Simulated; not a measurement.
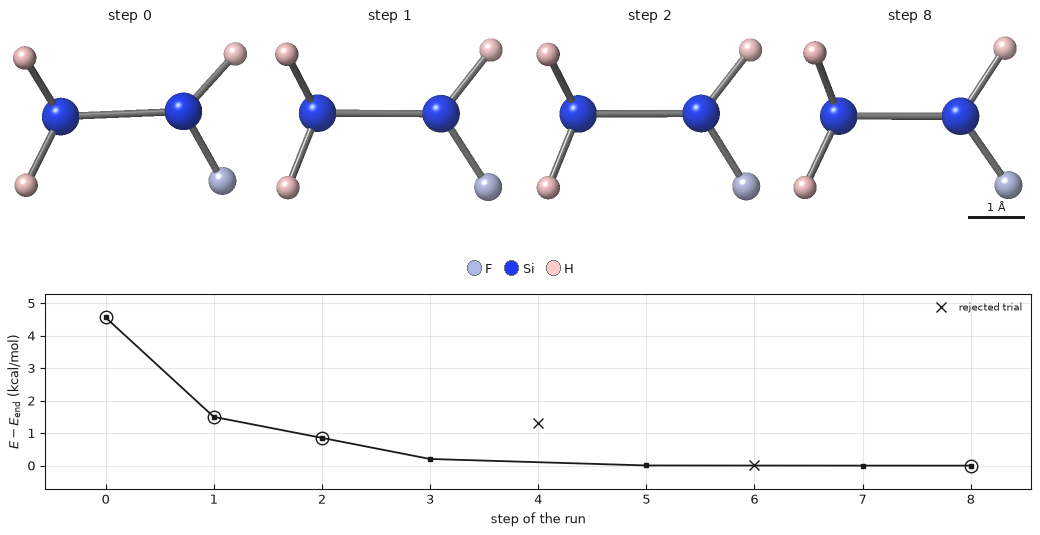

Frames of a relaxation of Si$_{2}$H$_{3}$F, marked on the history of the run. Style: ball-and-stick. Shown at a tilt.

Method: RKS PBE0-D4/def2-TZVP.

Input
```yaml
crystal:
  periodic: [false, false, false]
  atoms:
    - {symbol: F, position_ang: [-1.562320, -1.374130, 0.701980]}
    - {symbol: Si, position_ang: [-0.089330, -1.040490, 0.089830]}
    - {symbol: Si, position_ang: [0.167880, 1.131210, -0.225860]}
    - {symbol: H, position_ang: [-0.060080, -2.138330, -0.880750]}
    - {symbol: H, position_ang: [1.538750, 1.454770, -0.663040]}
    - {symbol: H, position_ang: [0.005100, 1.966960, 0.977840]}
basis:
  gaussian: {orbitals: def2-TZVP}
hamiltonian: {xc: pbe0, dispersion: d4}
relax: {f_tol: 0.005, max_steps: 200}
```

Run as
```bash
dft run in.yaml --threads 2 --pin off --events-out ev --progress --plain --max-ram 4352MiB
```

> Describe the path.

The largest moves after the best rigid fit, 0.21 Å, are those of H4 and H5. Largest moves by element: H 0.21 Å, Si 0.17 Å, F 0.17 Å. Near-neighbour distances that change, for instance: F1–Si2 1.630 → 1.597 Å, Si2–Si3 2.210 → 2.184 Å, Si2–H4 1.466 → 1.486 Å. Bond angles that change, for instance: F1–Si2–Si3 111.1° → 122.5°, F1–Si2–H4 96.5° → 106.4°, H5–Si3–H6 102.7° → 111.1°. Over 6 accepted moves (8 points after the start) the energy falls by 4.56 kcal/mol. Largest force component: 1.4 eV/Å at the start, 0.0023 eV/Å at the end. The line search rejected the trial steps at points 4, 6 of the run, counted from 0. Cost: 18 s on 2 threads of Intel Xeon Platinum 8259CL @ 2.50GHz, with other jobs on the host. From step 0 to 1: F1 moves most (0.19 Å), energy −3.06 kcal/mol. From step 1 to 2: F1 moves most (0.04 Å), energy −0.65 kcal/mol. From step 2 to 8: H5 moves most (0.13 Å), energy −0.85 kcal/mol.

```tsv
step	E − E(0), kcal/mol	largest force component, eV/Å	note
0	0.00	1.4436	
1	-3.06	1.1799	
2	-3.71	0.9835	
3	-4.36	0.3508	
4	-3.25	0.4601	rejected
5	-4.56	0.0284	
6	-4.55	0.0372	rejected
7	-4.56	0.0073	
8	-4.56	0.0023
```
